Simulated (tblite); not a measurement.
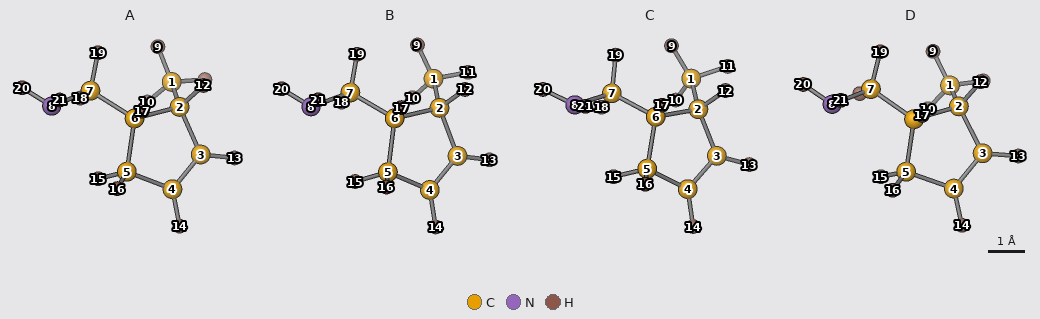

4 geometries from one relaxation of C$_{7}$H$_{13}$N, in shuffled order. The picture is a ball-and-stick view, seen at a tilt.

Theory: tblite 0.8.0, GFN2-xTB geometry optimisation, gas phase. 

Order the frames from highest to lowest energy.

C, B, A, D. They are steps 0, 28, 74, 109, at +61.4 kJ/mol, +3.31 kJ/mol, +1.56 kJ/mol relative to the last. H16 moves most after the best rigid fit: 0.58 Å. Largest moves by element: H 0.58 Å, C 0.28 Å, N 0.15 Å. Some distances before and after: C2–C6 1.485 → 1.549 Å, C1–H11 1.136 → 1.088 Å, C5–C6 1.503 → 1.539 Å, C2–C3 1.471 → 1.505 Å. Among the angles between lasting bonds that change: H20–N8–H21 116.4° → 107.7°, C2–C3–H13 128.4° → 121.3°, C5–C6–C7 107.2° → 113.2°. Groups turn about C2–C6 by about 25°, C5–C6 by about 20°. The energy falls by 61.4 kJ/mol in 109 geometry steps.

Run time: the GFN2-xTB geometry optimisation behind this (21 atoms in its input) needed 1.1 s of wall time on one thread of Arm Neoverse N1, with a peak memory of 0.18 GiB. The host was shared with other jobs, which can slow a run.
